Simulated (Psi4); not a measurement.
CH3NSn: single-point calculation

The run: single-point calculation of CH3NSn, SMILES N#[C][SnH3]. Method and program: CASSCF/def2-SVP, RHF (Psi4 1.11).

The run did not end well. The geometry comes from this level: PBE0-D4/def2-TZVP.

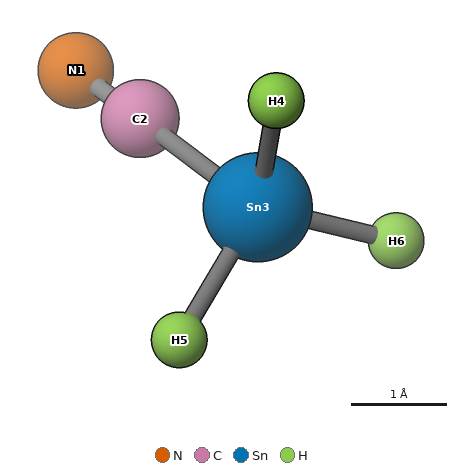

The structure (ball-and-stick view, seen at a tilt; atoms are numbered from 1 in the order of the input). Sticks mark near contacts. Bond lengths as drawn: C–N 1.15 Å, C–Sn 2.11 Å and H–Sn 1.70 Å.

**Input file (calc.dat)**
```
memory 1600 mb

molecule {
  0 1
  N      2.057000    -0.924700     1.310700
  C      1.149600    -0.518100     0.728500
  Sn    -0.513900     0.221600    -0.342800
  H     -0.145000     1.830100    -0.731400
  H     -0.663700    -0.763700    -1.714300
  H     -1.841900     0.090700     0.703000
  symmetry c1
}

set {
  basis               def2-SVP
  puream              true
  scf_type            df
  restricted_docc     [15]
  active              [8]
  mcscf_type          df
  mcscf_maxiter       80
  mcscf_r_convergence 0.0001
  mcscf_e_convergence 1e-06
  nat_orbs            true
  num_roots           2
  avg_states          [0, 1]
}

E, wfn = energy("casscf", return_wfn=True)
```

Machine: 1 thread of Intel Xeon (Granite Rapids), 64 GiB of memory available, shared host.

Command:
```bash
psi4 -n 1 calc.dat calc.out
```

**What the program printed**
```
Psi4 1.11 release

   => Loading Basis Set <=

    Name: DEF2-SVP
    Role: ORBITAL
    Keyword: BASIS

    !!!  WARNING: ECP capability is in beta. Please check occupations closely.  !!!

         ---------------------------------------------------------
                                   SCF
                              RHF Reference
                        1 Threads,   1525 MiB Core
         ---------------------------------------------------------

  ==> Geometry <==

    Molecular point group: c1
    Full point group: C1

    Geometry (in Angstrom), charge = 0, multiplicity = 1:

       Center              X                  Y                   Z               Mass
    ------------   -----------------  -----------------  -----------------  -----------------
         N            2.202637152763    -0.982248590531     1.416542439606    14.003074004430
         C            1.295237152763    -0.575648590531     0.834342439606    12.000000000000
         SN          -0.368262847237     0.164051409469    -0.236957560394   119.902201630000
         H            0.000637152763     1.772551409469    -0.625557560394     1.007825032230
         H           -0.518062847237    -0.821248590531    -1.608457560394     1.007825032230
         H           -1.696262847237     0.033151409469     0.808842439606     1.007825032230

  Running in c1 symmetry.

  Rotational constants: A =      2.10073  B =      0.09639  C =      0.09639 [cm^-1]
  Rotational constants: A =  62978.25757  B =   2889.62939  C =   2889.61497 [MHz]
  Nuclear repulsion =  104.330604119022212

  Charge       = 0
  Multiplicity = 1
  Electrons    = 38
  Nalpha       = 19
  Nbeta        = 19

  ==> Algorithm <==

  SCF Algorithm Type is DF.
  DIIS enabled.
  MOM disabled.
  Fractional occupation disabled.
  Guess Type is SAD.
  Energy threshold   = 1.00e-08
  Density threshold  = 1.00e-08
  Integral threshold = 1.00e-12

  ==> Primary Basis <==

  Basis Set: DEF2-SVP
    Blend: DEF2-SVP
    Number of shells: 31
    Number of basis functions: 69
    Number of Cartesian functions: 73
    Spherical Harmonics?: true
    Max angular momentum: 2

  Core potential: DEF2-SVP
    Number of shells: 4
    Number of ECP primitives: 18
    Number of ECP core electrons: 28
    Max angular momentum: 3

   => Loading Basis Set <=

    Name: (DEF2-SVP AUX)
    Role: JKFIT
    Keyword: DF_BASIS_SCF

  ==> Integral Setup <==

  DFHelper Memory: AOs need 0.017 GiB; user supplied 1.118 GiB.
  SCF_SUBTYPE=INCORE selected. In-core MEM_DF algorithm will be used.
  Using in-core AOs.

  ==> MemDFJK: Density-Fitted J/K Matrices <==

    J tasked:                   Yes
    K tasked:                   Yes
    wK tasked:                   No
    Memory [MiB]:              1144
    Algorithm:                 Core
    Schwarz Cutoff:           1E-12
    Mask sparsity (%):       0.5881
    Fitting Condition:        1E-10

   => Auxiliary Basis Set <=

  Basis Set: (DEF2-SVP AUX)
    Blend: DEF2-UNIVERSAL-JKFIT
    Number of shells: 114
    Number of basis functions: 424
    Number of Cartesian functions: 551
    Spherical Harmonics?: true
    Max angular momentum: 5

  Minimum eigenvalue in the overlap matrix is 3.6301975829E-03.
  Reciprocal condition number of the overlap matrix is 8.7992126453E-04.
    Using symmetric orthogonalization.

  ==> Pre-Iterations <==

  SCF Guess: Superposition of Atomic Densities via on-the-fly atomic UHF (no occupation information).

   -------------------------
    Irrep   Nso     Nmo
   -------------------------
     A         69      69
   -------------------------
    Total      69      69
   -------------------------

  ==> Iterations <==

                           Total Energy        Delta E     RMS |[F,P]|

   @DF-RHF iter SAD:  -304.85765012107862   -3.04858e+02   0.00000e+00
   @DF-RHF iter   1:  -307.26259816086639   -2.40495e+00   3.66959e-03 ADIIS/DIIS
   @DF-RHF iter   2:  -307.28702392540652   -2.44258e-02   2.50488e-03 ADIIS/DIIS
   @DF-RHF iter   3:  -307.29905763618586   -1.20337e-02   5.10216e-04 ADIIS/DIIS
   @DF-RHF iter   4:  -307.29981745040624   -7.59814e-04   1.67262e-04 ADIIS/DIIS
   @DF-RHF iter   5:  -307.29990235561854   -8.49052e-05   3.20684e-05 DIIS
   @DF-RHF iter   6:  -307.29990674905974   -4.39344e-06   1.00790e-05 DIIS
   @DF-RHF iter   7:  -307.29990712004860   -3.70989e-07   1.78666e-06 DIIS
   @DF-RHF iter   8:  -307.29990713242256   -1.23740e-08   5.16233e-07 DIIS
   @DF-RHF iter   9:  -307.29990713500149   -2.57893e-09   2.45571e-07 DIIS
   @DF-RHF iter  10:  -307.29990713606412   -1.06263e-09   8.95438e-08 DIIS
   @DF-RHF iter  11:  -307.29990713621237   -1.48248e-10   1.03931e-08 DIIS
   @DF-RHF iter  12:  -307.29990713621351   -1.13687e-12   2.14420e-09 DIIS
  Energy and wave function converged.

  ==> Post-Iterations <==

    Orbital Energies [Eh]
    ---------------------

    Doubly Occupied:

       1A    -15.574642     2A    -11.255925     3A     -5.906422
       4A     -4.097834     5A     -4.094450     6A     -4.094450
       7A     -1.369009     8A     -1.363441     9A     -1.363439
      10A     -1.357788    11A     -1.357785    12A     -1.198959
      13A     -0.749715    14A     -0.597105    15A     -0.521241
      16A     -0.497609    17A     -0.497596    18A     -0.459378
      19A     -0.459363

    Virtual:

      20A      0.096655    21A      0.112547    22A      0.112577
      23A      0.159929    24A      0.223345    25A      0.223367
      26A      0.237742    27A      0.327928    28A      0.327936
      29A      0.339481    30A      0.526673    31A      0.526722
      32A      0.569417    33A      0.574774    34A      0.574798
      35A      0.662857    36A      0.787290    37A      0.787321
      38A      0.873124    39A      0.897433    40A      0.956243
      41A      0.956302    42A      0.973599    43A      1.135727
      44A      1.135740    45A      1.242388    46A      1.423741
      47A      1.594494    48A      1.715867    49A      1.715912
      50A      1.772960    51A      1.854798    52A      1.854991
      53A      1.920605    54A      1.920693    55A      2.010456
      56A      2.015440    57A      2.015475    58A      2.190880
      59A      2.190969    60A      2.610681    61A      2.610693
      62A      2.880024    63A      3.231239    64A      3.231246
      65A      3.707286    66A     15.363360    67A     15.363437
      68A     16.112051    69A     52.569801

    Final Occupation by Irrep:
              A
    DOCC [    19 ]
    NA   [    19 ]
    NB   [    19 ]

  @DF-RHF Final Energy:  -307.29990713621351

   => Energetics <=

    Nuclear Repulsion Energy =            104.3306041190222118
    One-Electron Energy =                -709.6287189552558630
    Two-Electron Energy =                 297.9982077000202025
    Total Energy =                       -307.2999071362135055

Computation Completed

Properties will be evaluated at   0.000000,   0.000000,   0.000000 [a0]

Properties computed using the SCF density matrix

 Multipole Moments:

 ------------------------------------------------------------------------------------
     Multipole            Electronic (a.u.)      Nuclear  (a.u.)        Total (a.u.)
 ------------------------------------------------------------------------------------

 L = 1.  Multiply by 2.5417464519 to convert [e a0] to [Debye]
 Dipole X            :        -25.6939940           24.3291123           -1.3648817
 Dipole Y            :         11.4484272          -10.8395568            0.6088704
 Dipole Z            :        -16.5315921           15.6537593           -0.8778328
 Magnitude           :                                                    1.7332673

 ------------------------------------------------------------------------------------

	total time  =          1 seconds =       0.02 minutes
  Constructing Basis Sets for MCSCF...

   => Loading Basis Set <=

    Name: (DEF2-SVP AUX)
    Role: JKFIT
    Keyword: DF_BASIS_SCF

         ---------------------------------------------------------
                Multi-Configurational Self-Consistent Field
                            (a 'D E T C I' module)

         ---------------------------------------------------------

   ==> Parameters <==

    EX LEVEL       =        8      H0 BLOCKSIZE  =     1000
    VAL EX LEVEL   =        0      H0 GUESS SIZE =     1000
    H0COUPLINGSIZE =        0      H0 COUPLING   =       NO
    MAXITER        =       12      NUM PRINT     =       20
    NUM ROOTS      =        2      ICORE         =        1
    PRINT LVL      =        1      FCI           =      YES
    R CONV         = 1.00e-07      MIXED         =      YES
    E CONV         = 1.00e-06      MIXED4        =      YES
    R4S            =       NO      REPL OTF      =       NO
    DIAG METHOD    =      SEM      FOLLOW ROOT   =        0
    PRECONDITIONER = DAVIDSON      UPDATE        = DAVIDSON
    S              =   0.0000      Ms0           =      YES
    GUESS VECTOR   =  H0BLOCK      OPENTYPE      =     NONE
    COLLAPSE SIZE  =        1      HD AVG        = EVANGELISTI
    MAX NUM VECS   =       26      REF SYM       =     AUTO
    IOPEN        =       NO

    EX ALLOW       =  1  1  1  1  1  1  1  1
    STATE AVERAGE  =  0(0.50)  1(0.50)

   ==> CI Orbital and Space information <==

   ------------------------------------
               Space    Total     A
   ------------------------------------
                 Nso       69    69
                 Nmo       69    69
               Ndocc       19    19
               Nsocc        0     0
   ------------------------------------
               MCSCF Spaces
   ------------------------------------
         Frozen DOCC        0     0
     Restricted DOCC       15    15
              Active        8     8
     Restricted UOCC       46    46
         Frozen UOCC        0     0
   ------------------------------------

   ==> Setting up CI strings <==

    There are 70 alpha and 70 beta strings
    The CI space requires 4900 (4.90E+03) determinants and 1 blocks

   ==> Setting up DF-MCSCF integrals <==

  DFHelper Memory: AOs need 0.017 GiB; user supplied 1.192 GiB.
  SCF_SUBTYPE=INCORE selected. In-core MEM_DF algorithm will be used.
  Using in-core AOs.

  ==> MemDFJK: Density-Fitted J/K Matrices <==

    J tasked:                   Yes
    K tasked:                   Yes
    wK tasked:                   No
    Memory [MiB]:              1220
    Algorithm:                 Core
    Schwarz Cutoff:           1E-12
    Mask sparsity (%):       0.5881
    Fitting Condition:        1E-10

   => Auxiliary Basis Set <=

  Basis Set: (DEF2-SVP AUX)
    Blend: DEF2-UNIVERSAL-JKFIT
    Number of shells: 114
    Number of basis functions: 424
    Number of Cartesian functions: 551
    Spherical Harmonics?: true
    Max angular momentum: 5

  DFHelper Memory: AOs need 0.017 GiB; user supplied 1.192 GiB.
  SCF_SUBTYPE=INCORE selected. In-core MEM_DF algorithm will be used.
  Using in-core AOs.

   ==> Starting DF-MCSCF iterations <==

           Iter         Total Energy       Delta E   Orb RMS    CI RMS  NCI NORB
(sem_iter): H0block_->H0b_diag[1][1] - H0block_->H0b_diag[2][1] = 0.026524 - -0.026524 = 0.053047 > 1.0E-8
(sem_iter): H0block_->H0b_diag[1][2] - H0block_->H0b_diag[2][2] = 0.424907 - -0.424907 = 0.849814 > 1.0E-8
(sem_iter): H0block_->H0b_diag[1][3] - H0block_->H0b_diag[2][3] = -0.019734 - 0.019734 = -0.039467 > 1.0E-8
(sem_iter): H0block_->H0b_diag[1][4] - H0block_->H0b_diag[2][4] = -0.354501 - 0.354501 = -0.709001 > 1.0E-8
(sem_iter): H0block_->H0b_diag[1][5] - H0block_->H0b_diag[2][5] = 0.113029 - -0.113029 = 0.226058 > 1.0E-8
(sem_iter): H0block_->H0b_diag[1][6] - H0block_->H0b_diag[2][6] = -0.001247 - 0.001247 = -0.002494 > 1.0E-8
   @DF-MCSCF  1:   -307.138813023614    1.6109e-01  4.09e-03  0.00e+00   12    1  Initial CI
   @DF-MCSCF  2:   -307.167399008927   -2.8586e-02  5.13e-03  0.00e+00   12    1  TS
   @DF-MCSCF  3:   -307.193927869830   -2.6529e-02  2.66e-03  0.00e+00   12    1  TS
   @DF-MCSCF  4:   -307.211349002383   -1.7421e-02  2.19e-03  0.00e+00   12    1  TS, DIIS
   @DF-MCSCF  5:   -307.224060171020   -1.2711e-02  1.64e-03  0.00e+00   12    1  TS, DIIS
   @DF-MCSCF  6:   -307.229543797748   -5.4836e-03  9.48e-04  0.00e+00   12    1  TS, DIIS
   @DF-MCSCF  7:   -307.231984350972   -2.4406e-03  6.54e-04  0.00e+00   12    1  TS, DIIS
   @DF-MCSCF  8:   -307.233806946787   -1.8226e-03  5.03e-04  0.00e+00   12    1  TS, DIIS
   @DF-MCSCF  9:   -307.234813296979   -1.0064e-03  4.85e-04  0.00e+00   12    1  TS, DIIS
   @DF-MCSCF 10:   -307.235392387706   -5.7909e-04  4.35e-04  0.00e+00   12    1  TS, DIIS
   @DF-MCSCF 11:   -307.235687923406   -2.9554e-04  3.09e-04  0.00e+00   12    1  TS, DIIS
   @DF-MCSCF 12:   -307.235968488430   -2.8057e-04  2.86e-04  0.00e+00   12    1  TS, DIIS
   @DF-MCSCF 13:   -307.236150255154   -1.8177e-04  2.73e-04  0.00e+00   12    1  TS, DIIS
   @DF-MCSCF 14:   -307.236264055818   -1.1380e-04  2.78e-04  0.00e+00   12    1  TS, DIIS
   @DF-MCSCF 15:   -307.235802539765    4.6152e-04  2.58e-04  0.00e+00   12    1  TS, DIIS
   @DF-MCSCF 16:   -307.235724406753    7.8133e-05  2.55e-04  0.00e+00   12    1  TS, DIIS
   @DF-MCSCF 17:   -307.235431128561    2.9328e-04  2.82e-04  0.00e+00   12    1  TS, DIIS
   @DF-MCSCF 18:   -307.235407049929    2.4079e-05  1.86e-04  0.00e+00   12    1  TS, DIIS
   @DF-MCSCF 19:   -307.235383876533    2.3173e-05  2.17e-04  0.00e+00   12    1  TS, DIIS
   @DF-MCSCF 20:   -307.235443822422   -5.9946e-05  2.11e-04  0.00e+00   12    1  TS, DIIS
   @DF-MCSCF 21:   -307.235475730633   -3.1908e-05  2.28e-04  0.00e+00   12    1  TS, DIIS
   @DF-MCSCF 22:   -307.235500363625   -2.4633e-05  2.30e-04  0.00e+00   12    1  TS, DIIS
   @DF-MCSCF 23:   -307.235541502224   -4.1139e-05  2.32e-04  0.00e+00   12    1  TS, DIIS
   @DF-MCSCF 24:   -307.235596283424   -5.4781e-05  2.19e-04  0.00e+00   12    1  TS, DIIS
   @DF-MCSCF 25:   -307.235609382369   -1.3099e-05  2.19e-04  0.00e+00   12    1  TS, DIIS
   @DF-MCSCF 26:   -307.235612310403   -2.9280e-06  2.19e-04  0.00e+00   12    1  TS, DIIS
   @DF-MCSCF 27:   -307.235595035390    1.7275e-05  2.25e-04  0.00e+00   12    1  TS, DIIS
   @DF-MCSCF 28:   -307.235604606262   -9.5709e-06  2.19e-04  0.00e+00   12    1  TS, DIIS
   @DF-MCSCF 29:   -307.235648257512   -4.3651e-05  2.21e-04  0.00e+00   12    1  TS, DIIS
   @DF-MCSCF 30:   -307.235748526966   -1.0027e-04  2.22e-04  0.00e+00   12    1  TS, DIIS
   @DF-MCSCF 31:   -307.235568254759    1.8027e-04  2.18e-04  0.00e+00   12    1  TS, DIIS
   @DF-MCSCF 32:   -307.234494023842    1.0742e-03  5.79e-04  0.00e+00   12    1  TS, DIIS
   @DF-MCSCF 33:   -307.234557419432   -6.3396e-05  5.65e-04  0.00e+00   12    1  TS, DIIS
   @DF-MCSCF 34:   -307.234642270655   -8.4851e-05  5.24e-04  0.00e+00   12    1  TS, DIIS
   @DF-MCSCF 35:   -307.234868680714   -2.2641e-04  4.35e-04  0.00e+00   12    1  TS, DIIS
   @DF-MCSCF 36:   -307.234669023014    1.9966e-04  5.73e-04  0.00e+00   12    1  TS, DIIS
   @DF-MCSCF 37:   -307.234668054481    9.6853e-07  5.84e-04  0.00e+00   12    1  TS, DIIS
   @DF-MCSCF 38:   -307.235469831175   -8.0178e-04  2.95e-04  0.00e+00   12    1  TS, DIIS
   @DF-MCSCF 39:   -307.235603014972   -1.3318e-04  2.79e-04  0.00e+00   12    1  TS, DIIS
   @DF-MCSCF 40:   -307.235599014945    4.0000e-06  2.68e-04  0.00e+00   12    1  TS, DIIS
   @DF-MCSCF 41:   -307.235660476549   -6.1462e-05  3.09e-04  0.00e+00   12    1  TS, DIIS
   @DF-MCSCF 42:   -307.235491803493    1.6867e-04  2.97e-04  0.00e+00   12    1  TS, DIIS
   @DF-MCSCF 43:   -307.235465704237    2.6099e-05  2.30e-04  0.00e+00   12    1  TS, DIIS
   @DF-MCSCF 44:   -307.235885154321   -4.1945e-04  2.81e-04  0.00e+00   12    1  TS, DIIS
   @DF-MCSCF 45:   -307.235998116882   -1.1296e-04  2.70e-04  0.00e+00   12    1  TS, DIIS
   @DF-MCSCF 46:   -307.235298119503    7.0000e-04  2.98e-04  0.00e+00   12    1  TS, DIIS
   @DF-MCSCF 47:   -307.235346769736   -4.8650e-05  2.91e-04  0.00e+00   12    1  TS, DIIS
   @DF-MCSCF 48:   -307.235606980804   -2.6021e-04  2.50e-04  0.00e+00   12    1  TS, DIIS
   @DF-MCSCF 49:   -307.235569441451    3.7539e-05  3.20e-04  0.00e+00   12    1  TS, DIIS
   @DF-MCSCF 50:   -307.235163098256    4.0634e-04  4.67e-04  0.00e+00   12    1  TS, DIIS
   @DF-MCSCF 51:   -307.235310361232   -1.4726e-04  4.30e-04  0.00e+00   12    1  TS, DIIS
   @DF-MCSCF 52:   -307.235750180703   -4.3982e-04  4.08e-04  0.00e+00   12    1  TS, DIIS
   @DF-MCSCF 53:   -307.235322826089    4.2735e-04  4.63e-04  0.00e+00   12    1  TS, DIIS
   @DF-MCSCF 54:   -307.235366786518   -4.3960e-05  5.00e-04  0.00e+00   12    1  TS, DIIS
   @DF-MCSCF 55:   -307.235748729380   -3.8194e-04  2.94e-04  0.00e+00   12    1  TS, DIIS
   @DF-MCSCF 56:   -307.235588460106    1.6027e-04  2.25e-04  0.00e+00   12    1  TS, DIIS
   @DF-MCSCF 57:   -307.235710143558   -1.2168e-04  2.05e-04  0.00e+00   12    1  TS, DIIS
   @DF-MCSCF 58:   -307.235311501245    3.9864e-04  2.26e-04  0.00e+00   12    1  TS, DIIS
   @DF-MCSCF 59:   -307.235139634376    1.7187e-04  2.96e-04  0.00e+00   12    1  TS, DIIS
   @DF-MCSCF 60:   -307.235475814664   -3.3618e-04  2.44e-04  0.00e+00   12    1  TS, DIIS
   @DF-MCSCF 61:   -307.235326713493    1.4910e-04  3.79e-04  0.00e+00   12    1  TS, DIIS
   @DF-MCSCF 62:   -307.235287303833    3.9410e-05  5.12e-04  0.00e+00   12    1  TS, DIIS
   @DF-MCSCF 63:   -307.235407293779   -1.1999e-04  5.47e-04  0.00e+00   12    1  TS, DIIS
   @DF-MCSCF 64:   -307.235694048710   -2.8675e-04  7.40e-04  0.00e+00   12    1  TS, DIIS
   @DF-MCSCF 65:   -307.235756659297   -6.2611e-05  7.21e-04  0.00e+00   12    1  TS, DIIS
   @DF-MCSCF 66:   -307.235874252960   -1.1759e-04  6.96e-04  0.00e+00   12    1  TS, DIIS
   @DF-MCSCF 67:   -307.235912075668   -3.7823e-05  7.75e-04  0.00e+00   12    1  TS, DIIS
   @DF-MCSCF 68:   -307.235668319136    2.4376e-04  2.84e-04  0.00e+00   12    1  TS, DIIS
   @DF-MCSCF 69:   -307.235586425277    8.1894e-05  3.27e-04  0.00e+00   12    1  TS, DIIS
   @DF-MCSCF 70:   -307.235623977878   -3.7553e-05  3.22e-04  0.00e+00   12    1  TS, DIIS
   @DF-MCSCF 71:   -307.235923232941   -2.9926e-04  3.64e-04  0.00e+00   12    1  TS, DIIS
   @DF-MCSCF 72:   -307.236316260359   -3.9303e-04  3.30e-04  0.00e+00   12    1  TS, DIIS
   @DF-MCSCF 73:   -307.236288551938    2.7708e-05  3.37e-04  0.00e+00   12    1  TS, DIIS
   @DF-MCSCF 74:   -307.236163470046    1.2508e-04  3.28e-04  0.00e+00   12    1  TS, DIIS
   @DF-MCSCF 75:   -307.236076536237    8.6934e-05  3.46e-04  0.00e+00   12    1  TS, DIIS
   @DF-MCSCF 76:   -307.236308294064   -2.3176e-04  3.05e-04  0.00e+00   12    1  TS, DIIS
   @DF-MCSCF 77:   -307.236542685644   -2.3439e-04  3.06e-04  0.00e+00   12    1  TS, DIIS
   @DF-MCSCF 78:   -307.236795777625   -2.5309e-04  3.13e-04  0.00e+00   12    1  TS, DIIS
   @DF-MCSCF 79:   -307.237252972407   -4.5719e-04  2.30e-04  0.00e+00   12    1  TS, DIIS
   @DF-MCSCF 80:   -307.237275133309   -2.2161e-05  2.21e-04  0.00e+00   12    1  TS, DIIS
   @DF-MCSCF Final Energy: -307.237275133308628

psi4.driver.p4util.exceptions.PsiException: MCSCF: Iterations did not converge!

Printing out the relevant lines from the Psithon --> Python processed input file:
    core.set_global_option("MCSCF_R_CONVERGENCE", 0.0001)
    core.set_global_option("MCSCF_E_CONVERGENCE", 1e-06)
    core.set_global_option("NAT_ORBS", "true")
    core.set_global_option("NUM_ROOTS", 2)
    core.set_global_option("AVG_STATES", [0, 1])
--> E, wfn = energy("casscf", return_wfn=True)

!--------------------------------------!
!                                      !
!  MCSCF: Iterations did not converge! !
!                                      !
!--------------------------------------!

    Psi4 run time: 0:00:27.28
```

**Outcome**

- outcome: not converged
- wall time: 28 s
- peak memory: 0.26 GiB

**What went wrong**

The run did not converge: “MCSCF: Iterations did not converge!” Its last values are not results. The record of the run, not the program, notes: active space taken by orbital order; may be a local solution.
